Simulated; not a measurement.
```xyz
18

Al   -0.5053   -0.5992    1.7259
C     1.4459   -0.5630   -0.5722
P    -0.5521    1.4558   -0.5102
C    -1.7304    0.6115    0.4736
C     0.5491    0.3332   -1.4490
C     0.6691   -1.5137    0.3504
H    -1.5014   -1.5484    2.5758
H     0.3543    0.5337    2.5357
H     2.1177   -1.1013   -1.2819
H     2.1155    0.0939    0.0276
H    -0.9950    2.4154   -1.4901
H     0.2760    2.2570    0.3263
H    -2.3727   -0.0200   -0.1732
H    -2.3417    1.3247    1.0615
H    -0.1309   -0.2808   -2.0809
H     1.1370    0.9778   -2.1366
H     0.0652   -2.2178   -0.2695
H     1.3997   -2.1589    0.8870
```

Geometry: PBE-D4/def2-SVP.

All numbers below come from an electronic-structure code, RKS PBE0-D4/def2-TZVP.

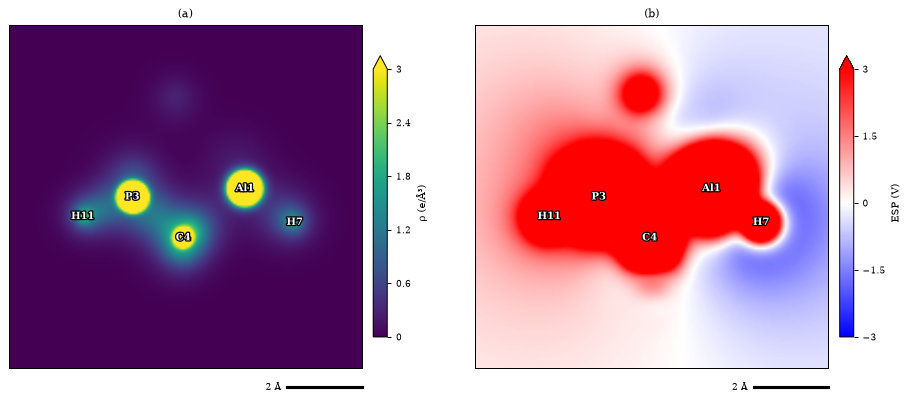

C₄H₁₂AlP (C6H12 ring rod). (a) total electron density; (b) electrostatic potential on the plane of atoms Al1, C4 and P3.

### Describe what can be read from this map.

- Atoms in the plane: Al, P, C and H.
- C–P (1.75 Å): ρ is about 1.3 e/Å³ halfway.
- C–Al (2.13 Å): ρ at the midpoint is about 0.49 e/Å³.
- P–H (1.44 Å): ρ is about 1.1 e/Å³ halfway.
- Outside the dense part of the molecule the potential is most negative (−1.6 V) near H7.

Timing: the PBE0-D4/def2-TZVP single point behind this (18 atoms in its input) took 4.7 s on 4 threads of Arm Neoverse V2. Launch command: `dft run in.yaml --threads 4 --pin off --events-out ev --progress --plain --max-ram 4787MiB`. The host was shared with other jobs. The program was a development build.
